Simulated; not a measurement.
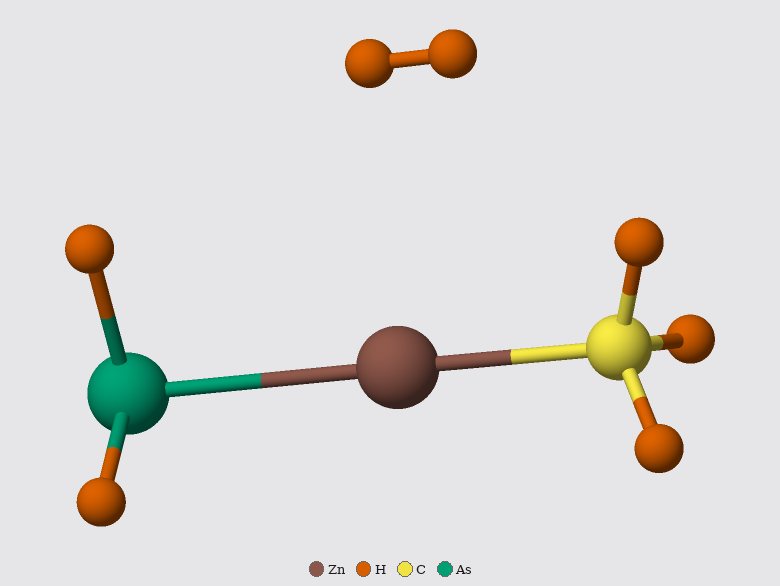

Sticks follow a distance rule. Harmonic vibrations computed with RKS PBE0-D4/def2-TZVP at a stationary point of the same level.

> How many imaginary frequencies does it have?

A minimum: no imaginary frequency, and the lowest mode lies at 33 cm⁻¹.

> List the wavenumbers.

24 modes: 33, 47, 54, 100, 102, 116, 133, 209, 241, 477, 530, 558, 669, 671, 978, 1189, 1445, 1446, 2185, 2196, 3044, 3131, 3133, 4385 cm⁻¹.

The PBE0-D4/def2-TZVP vibrational analysis behind this (10 atoms in its input) took 82 s (wall time) on 8 threads of Arm Neoverse V1. The host was shared, and the program was a development build.
